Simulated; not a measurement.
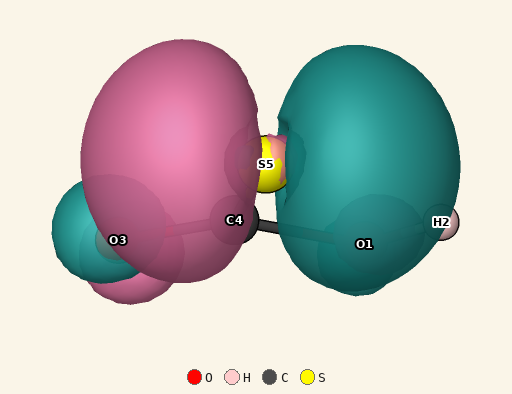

Figure. CHO2S (charge −1). The HOMO at ±0.15 Å⁻³ᐟ² (teal and pink are the two phases), seen from one side.

Geometry: PBE0-D4/def2-TZVP.

Level of theory: RKS PBE0-D4/def2-TZVPPD.

```json
{"atom": "O", "x (Å)": "0.3793", "y (Å)": "0.1006", "z (Å)": "-1.0019"}
{"atom": "H", "x (Å)": "-0.5137", "y (Å)": "-0.1086", "z (Å)": "-1.3073"}
{"atom": "O", "x (Å)": "1.2435", "y (Å)": "0.2851", "z (Å)": "1.0302"}
{"atom": "C", "x (Å)": "0.2491", "y (Å)": "0.0553", "z (Å)": "0.3781"}
{"atom": "S", "x (Å)": "-1.3582", "y (Å)": "-0.3325", "z (Å)": "0.9009"}
```

### Where does this orbital lie, and at what energy?

Its weight (Hirshfeld) is mainly on S5 (about 80 %) and O3 (about 10 %); it is symmetric in the molecular plane (an in-plane orbital: σ, lone-pair or in-plane π type); largely a lone pair of S5. Its energy is −1.16 eV.

The PBE0-D4/def2-TZVPPD run behind this (5 atoms in its input) took 2.7 s of wall time on 2 threads of Arm Neoverse V1. Command: `dft run in.yaml --threads 2 --pin off --events-out ev --progress --plain --max-ram 5222MiB`. The host was shared, and the program was a development build.
